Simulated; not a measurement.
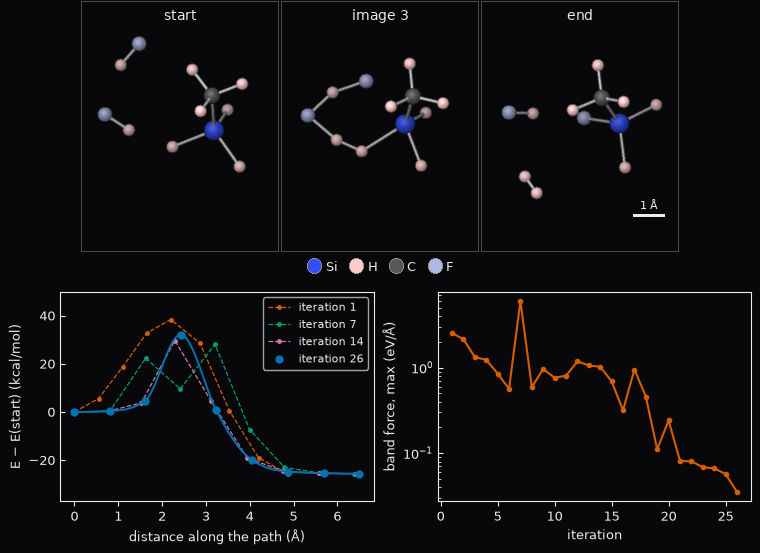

A nudged-elastic-band calculation for CH8F2Si. Images are numbered from 0 (start) to 8 (end). The plot follows the band through its iterations. The picture is a ball-and-stick view, seen at a tilt.

Computed with RKS CAM-B3LYP-D4/def2-mTZVP. Settings: 7 movable images; climbing image; force threshold 0.05 eV/Å; iteration limit 60; starting path through a guess of the saddle point.

Did the band converge, and can the barrier be trusted?

Answer. The result is final at these settings. The band converged in 26 iterations. The largest component of the band force went from 2.5 to 0.035 eV/Å. The climbing image converged on the top of the path. Its vibrational analysis gives one imaginary mode (1194i cm⁻¹), as a transition state must have. The first iteration put the highest image at 38.4 kcal/mol. Forward barrier 32.1 kcal/mol, backward barrier 57.8 kcal/mol, with image 3 at the top; the reaction energy is −25.6 kcal/mol.

Cost: 7.3 min on 4 threads of Arm Neoverse N1, on a shared host, peak memory 0.27 GiB.
